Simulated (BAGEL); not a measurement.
# triplet CH3ClSi: levels of theory compared

Wanted: a comparison of 5 runs (UHF/3-21G, ROHF/6-31G*, UHF/6-31G*, ROHF/6-311+G**, UHF/6-311+G**) of triplet CH3ClSi. 

The results are computed with BAGEL 1.2.2.

3 further runs of the same task are left out: 2 that didn't finish, 1 set aside as unsound or not needed.

**1. The molecule**

The species is CH3ClSi (6 atoms), meant as a triplet with charge 0. SMILES of the parent species: `C[Si]Cl`. The shape is that of a PBE0-D4/def2-TZVP optimisation. That shape belongs to the parent species and isn't relaxed for this state.

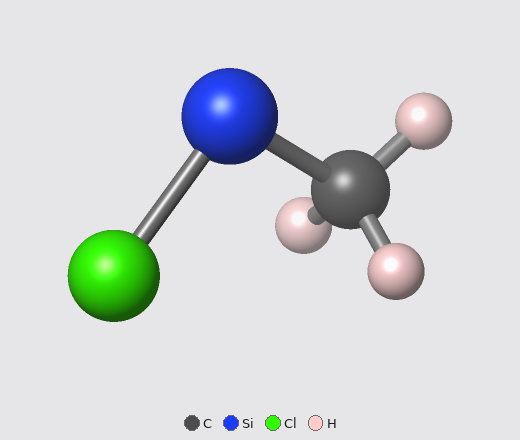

The structure, seen from a chosen angle (carbon dark grey, silicon blue, chlorine green, hydrogen pink).

**2. A single-point energy at UHF/3-21G (density fitting with qzvpp-jkfit) (run 1)**

job.json reads:

```json
{ "bagel" : [

{
  "title" : "molecule",
  "basis" : "3-21g",
  "df_basis" : "qzvpp-jkfit",
  "angstrom" : true,
  "geometry" : [
    { "atom" : "C", "xyz" : [   -0.420900,    0.376200,   -0.177100 ] },
    { "atom" : "Si", "xyz" : [    0.228200,   -0.642100,    1.273100 ] },
    { "atom" : "Cl", "xyz" : [    1.857700,   -1.533900,    0.308500 ] },
    { "atom" : "H", "xyz" : [    0.353800,    1.065800,   -0.531400 ] },
    { "atom" : "H", "xyz" : [   -1.308700,    0.949900,    0.100100 ] },
    { "atom" : "H", "xyz" : [   -0.668100,   -0.280000,   -1.019400 ] }
  ]
},
{ "title" : "uhf", "nopen" : 2 },
{ "title" : "print", "file" : "orbitals.molden", "orbitals" : true }

]}
```

On the command line:

```sh
$ BAGEL_NUM_THREADS=1 BAGEL job.json > job.out
```

What it wrote:

```text
* using 1 threads per process

  ===============================================================
  ===============================================================

  *** Geometry ***

  { "atom" : "C", "xyz" : [     -0.795386,      0.710915,     -0.334670 ] },
  { "atom" : "Si", "xyz" : [      0.431236,     -1.213393,      2.405810 ] },
  { "atom" : "Cl", "xyz" : [      3.510544,     -2.898651,      0.582981 ] },
  { "atom" : "H", "xyz" : [      0.668585,      2.014070,     -1.004200 ] },
  { "atom" : "H", "xyz" : [     -2.473085,      1.795051,      0.189162 ] },
  { "atom" : "H", "xyz" : [     -1.262526,     -0.529123,     -1.926387 ] },

  Number of auxiliary basis functions:      385

  Since a DF basis is specified, we compute 2- and 3-index integrals:
    o Being stored without compression. Storage requirement is 0.005 GB

  Number of basis functions:       41
  Number of electrons      :       40

    * METHOD: MOLECULE                             0.09

  *** Open-shell HF ***

  === Nuclear Repulsion ===
   128.1532333167

      * DIIS with orbital gradients will be used.

  === UHF iteration (3-21g) ===
      0       -784.00580224          0.02851403           0.04
      1       -784.06125148          0.00959604           0.04
      2       -784.06891350          0.00430130           0.04
      3       -784.07047493          0.00147035           0.04
      4       -784.07124949          0.00060862           0.04
      5       -784.07146702          0.00023301           0.04
      6       -784.07151457          0.00008385           0.04
      7       -784.07152572          0.00003783           0.04
      8       -784.07152930          0.00001122           0.04
      9       -784.07152965          0.00000420           0.04
     10       -784.07152973          0.00000180           0.04
     11       -784.07152974          0.00000079           0.04
     12       -784.07152974          0.00000020           0.04
     13       -784.07152974          0.00000006           0.04
     14       -784.07152974          0.00000003           0.04
     15       -784.07152974          0.00000002           0.04
     16       -784.07152974          0.00000001           0.04
     17       -784.07152974          0.00000001           0.04
    * SCF iteration converged.

    * S^2 (UHF) is 2.0038

    * Permanent dipole moment:
           (    1.140567,    -0.681600,    -0.516845) a.u.

    * METHOD: UHF                                  0.76

    * METHOD: PRINT                                0.00

  ===============================================================
```

Run time: 1 s. Hardware: 1 thread of Arm Neoverse V2, shared host; peak memory 0.081 GiB.

**3. The energy at ROHF/6-31G(d) (density fitting with qzvpp-jkfit, spherical functions) (run 2)**

hf.json reads:

```json
{ "bagel" : [

{
  "title" : "molecule",
  "basis" : "6-31gs.json",
  "df_basis" : "qzvpp-jkfit",
  "angstrom" : "true",
  "geometry" : [
    { "atom" : "C", "xyz" : [   -0.420900,    0.376200,   -0.177100 ] },
    { "atom" : "Si", "xyz" : [    0.228200,   -0.642100,    1.273100 ] },
    { "atom" : "Cl", "xyz" : [    1.857700,   -1.533900,    0.308500 ] },
    { "atom" : "H", "xyz" : [    0.353800,    1.065800,   -0.531400 ] },
    { "atom" : "H", "xyz" : [   -1.308700,    0.949900,    0.100100 ] },
    { "atom" : "H", "xyz" : [   -0.668100,   -0.280000,   -1.019400 ] }
  ]
},
{ "title" : "rohf", "nopen" : 2 },
{ "title" : "print", "file" : "orbitals.molden", "orbitals" : "true" }

]}
```

The basis set 6-31G* is read from a file made from the Basis Set Exchange's data (not shown).

On the command line:

```sh
$ BAGEL_NUM_THREADS=1 BAGEL hf.json > hf.out
```

What it wrote:

```text
* using 1 threads per process

  ===============================================================
  ===============================================================

  *** Geometry ***

  { "atom" : "C", "xyz" : [     -0.795386,      0.710915,     -0.334670 ] },
  { "atom" : "Si", "xyz" : [      0.431236,     -1.213393,      2.405810 ] },
  { "atom" : "Cl", "xyz" : [      3.510544,     -2.898651,      0.582981 ] },
  { "atom" : "H", "xyz" : [      0.668585,      2.014070,     -1.004200 ] },
  { "atom" : "H", "xyz" : [     -2.473085,      1.795051,      0.189162 ] },
  { "atom" : "H", "xyz" : [     -1.262526,     -0.529123,     -1.926387 ] },

  Number of auxiliary basis functions:      385

  Since a DF basis is specified, we compute 2- and 3-index integrals:
    o Being stored without compression. Storage requirement is 0.010 GB

  Number of basis functions:       56
  Number of electrons      :       40

    * METHOD: MOLECULE                             0.12

  *** Open-shell HF ***

  === Nuclear Repulsion ===
   128.1532333167

      * DIIS with orbital gradients will be used.

  === ROHF iteration (6-31gs.json) ===
      0       -787.88549563          0.02584446           0.06
      1       -787.95775105          0.01075503           0.05
      2       -787.97078808          0.00487647           0.05
      3       -787.97420086          0.00167396           0.05
      4       -787.97541935          0.00068618           0.05
      5       -787.97575480          0.00027176           0.06
      6       -787.97583463          0.00006030           0.05
      7       -787.97586187          0.00002104           0.05
      8       -787.97586414          0.00000425           0.05
      9       -787.97586507          0.00000151           0.05
     10       -787.97586525          0.00000057           0.05
     11       -787.97586523          0.00000018           0.05
     12       -787.97586522          0.00000005           0.06
     13       -787.97586521          0.00000002           0.06
     14       -787.97586521          0.00000001           0.06
    * SCF iteration converged.

    * S^2 (ROHF) is 2.0000

    * Permanent dipole moment:
           (    0.884451,    -0.546408,    -0.351433) a.u.

    * METHOD: ROHF                                 0.92

    * METHOD: PRINT                                0.01

  ===============================================================
```

Wall time 1.2 s (1 thread of Arm Neoverse V2, shared host); peak memory 0.081 GiB.

Runs 3 to 4 aren't shown in full; the table further down has their settings and results.

**4. The energy at UHF/6-311+G(d,p) (density fitting with qzvpp-jkfit) (run 5)**

job.json reads:

```json
{ "bagel": [

{
  "title": "molecule",
  "basis": "6-311+gss.json",
  "df_basis": "qzvpp-jkfit",
  "angstrom": "true",
  "geometry": [
    { "atom": "C", "xyz": [      -0.420900,       0.376200,      -0.177100 ] },
    { "atom": "Si", "xyz": [       0.228200,      -0.642100,       1.273100 ] },
    { "atom": "Cl", "xyz": [       1.857700,      -1.533900,       0.308500 ] },
    { "atom": "H", "xyz": [       0.353800,       1.065800,      -0.531400 ] },
    { "atom": "H", "xyz": [      -1.308700,       0.949900,       0.100100 ] },
    { "atom": "H", "xyz": [      -0.668100,      -0.280000,      -1.019400 ] }
  ]
},

{ "title": "uhf", "nopen": 2 },

{ "title": "print", "file": "orbitals.molden", "orbitals": "true" }

]}
```

The basis set 6-311+G** is read from a file made from the Basis Set Exchange's data (not shown).

On the command line:

```sh
$ BAGEL_NUM_THREADS=1 BAGEL job.json > job.out
```

What it wrote:

```text
* using 1 threads per process

  ===============================================================
  ===============================================================

  *** Geometry ***

  { "atom" : "C", "xyz" : [     -0.795386,      0.710915,     -0.334670 ] },
  { "atom" : "Si", "xyz" : [      0.431236,     -1.213393,      2.405810 ] },
  { "atom" : "Cl", "xyz" : [      3.510544,     -2.898651,      0.582981 ] },
  { "atom" : "H", "xyz" : [      0.668585,      2.014070,     -1.004200 ] },
  { "atom" : "H", "xyz" : [     -2.473085,      1.795051,      0.189162 ] },
  { "atom" : "H", "xyz" : [     -1.262526,     -0.529123,     -1.926387 ] },

  Number of auxiliary basis functions:      385

  Since a DF basis is specified, we compute 2- and 3-index integrals:
    o Being stored without compression. Storage requirement is 0.031 GB

  Number of basis functions:      100
  Number of electrons      :       40

    * METHOD: MOLECULE                             0.14

  *** Open-shell HF ***

  === Nuclear Repulsion ===
   128.1532333167

      * DIIS with orbital gradients will be used.

  === UHF iteration (6-311+gss.json) ===
      0       -787.85474456          0.03893001           0.11
      1       -787.99745103          0.02049617           0.12
      2       -788.02868218          0.00981639           0.12
      3       -788.03731072          0.00148745           0.12
      4       -788.03856630          0.00056313           0.12
      5       -788.03879977          0.00027711           0.12
      6       -788.03890512          0.00009739           0.12
      7       -788.03892737          0.00003828           0.12
      8       -788.03893305          0.00001726           0.12
      9       -788.03893430          0.00000693           0.12
     10       -788.03893449          0.00000270           0.12
     11       -788.03893454          0.00000110           0.12
     12       -788.03893455          0.00000062           0.12
     13       -788.03893455          0.00000026           0.11
     14       -788.03893455          0.00000008           0.12
     15       -788.03893455          0.00000004           0.12
     16       -788.03893455          0.00000002           0.12
     17       -788.03893455          0.00000001           0.12
     18       -788.03893455          0.00000001           0.11
    * SCF iteration converged.

    * S^2 (UHF) is 2.0052

    * Permanent dipole moment:
           (    0.865167,    -0.542992,    -0.320204) a.u.

    * METHOD: UHF                                  2.35

    * METHOD: PRINT                                0.02

  ===============================================================
```

Wall time 2.7 s (1 thread of Arm Neoverse V2, shared host); peak memory 0.11 GiB.

**5. The series**

```
run                                                                level  energy (Eh)  dipole moment (D)   ⟨S²⟩  wall time
  1                         UHF/3-21G (density fitting with qzvpp-jkfit)  -784.071530               3.62  2.004        1 s
  2  ROHF/6-31G* (density fitting with qzvpp-jkfit, spherical functions)  -787.975865               2.79  2.000      1.2 s
  3   UHF/6-31G* (density fitting with qzvpp-jkfit, spherical functions)  -787.977687               2.77  2.005      1.3 s
  4                    ROHF/6-311+G** (density fitting with qzvpp-jkfit)  -788.037010               2.74  2.000      2.4 s
  5                     UHF/6-311+G** (density fitting with qzvpp-jkfit)  -788.038935               2.72  2.005      2.7 s
```

**6. Results**

| quantity | value |
| --- | --- |
| run 5: total energy | -788.03893 Eh |
| run 5: dipole moment | 2.72 D |
| run 5: ⟨S²⟩ | 2.005 |

**Reading.** The dipole moment (its size) runs from 2.72 D (UHF/6-311+G**) to 3.62 D (UHF/3-21G). All runs together took 8.6 s, the longest 2.7 s.
